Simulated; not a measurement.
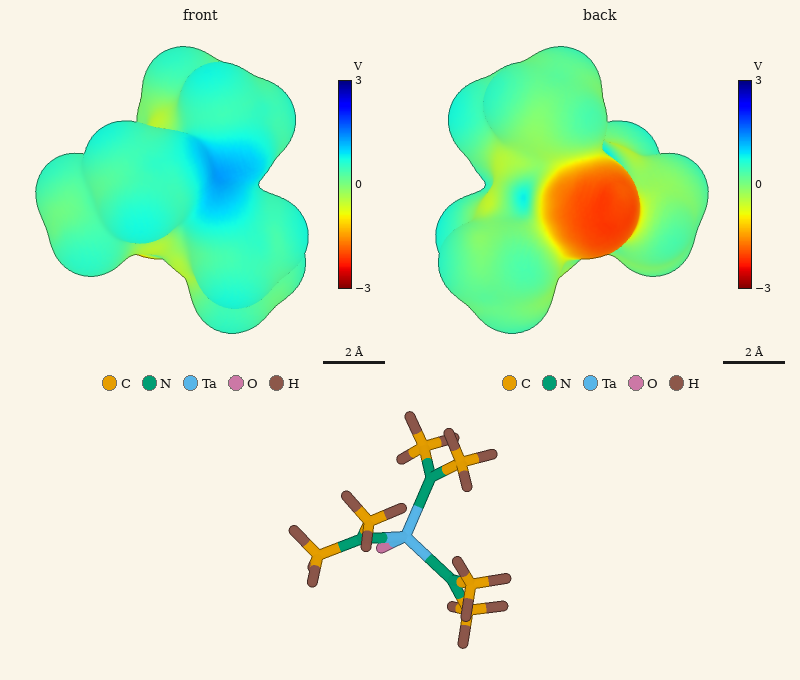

Figure 1: C$_{6}$H$_{18}$N$_{3}$OTa (SMILES C[N](C)[Ta](=[O])([N](C)C)[N](C)C). The electrostatic potential painted on the density surface at 0.002 e/bohr³, seen from the front and from behind; the colour scale runs from red (negative) to blue (positive). The bare structure is drawn below in the same view.

Geometry: PBE0-D4/def2-TZVP; core potentials replace the inner electrons of Ta.

Computed with RKS PBE0-D4/def2-TZVPP.

```xyz
29

C    -2.3515   -1.8190   -1.2545
N    -1.4652   -1.1621   -0.3221
C    -1.6774   -1.6018    1.0345
Ta   -0.1362    0.2577   -0.7777
O    -0.4176    0.7952   -2.3970
N    -0.3431    1.8046    0.4690
C    -0.8894    3.0971    0.1257
C     0.1085    1.7493    1.8371
N     1.7160   -0.4786   -0.6461
C     2.7454   -0.3590   -1.6524
C     2.1469   -1.2621    0.4849
H    -3.4050   -1.6452   -0.9917
H    -2.1897   -2.9064   -1.2584
H    -2.1885   -1.4464   -2.2661
H    -1.0267   -1.0690    1.7356
H    -2.7124   -1.4209    1.3586
H    -1.4771   -2.6768    1.1495
H    -0.1498    3.8957    0.2812
H    -1.1965    3.1182   -0.9202
H    -1.7651    3.3360    0.7461
H     0.5551    0.7779    2.0732
H    -0.7168    1.9144    2.5448
H     0.8753    2.5111    2.0384
H     3.6357    0.1470   -1.2524
H     3.0649   -1.3471   -2.0140
H     2.3825    0.2136   -2.5063
H     1.3452   -1.3774    1.2218
H     3.0028   -0.7997    0.9974
H     2.4498   -2.2743    0.1811
```

Where is the surface potential most negative and most positive?

The most negative region (about −2.1 V, or −48 kcal/mol for a unit charge) lies over O5, the most positive (about +1.2 V, or +28 kcal/mol for a unit charge) over H15, H21 and H27. O5 is a likely acceptor of a hydrogen bond.

Run time: the PBE0-D4/def2-TZVPP single point behind this (29 atoms in its input) took 2.3 s of wall time on one NVIDIA H100 GPU, with 10 threads of AMD EPYC 7R13. The command was `dft run in.yaml --threads 10 --pin off --events-out ev --progress --plain --max-ram 110592MiB --backend cuda --devices 0, --max-vram 75GiB`. The host was shared, and the program was a development build.
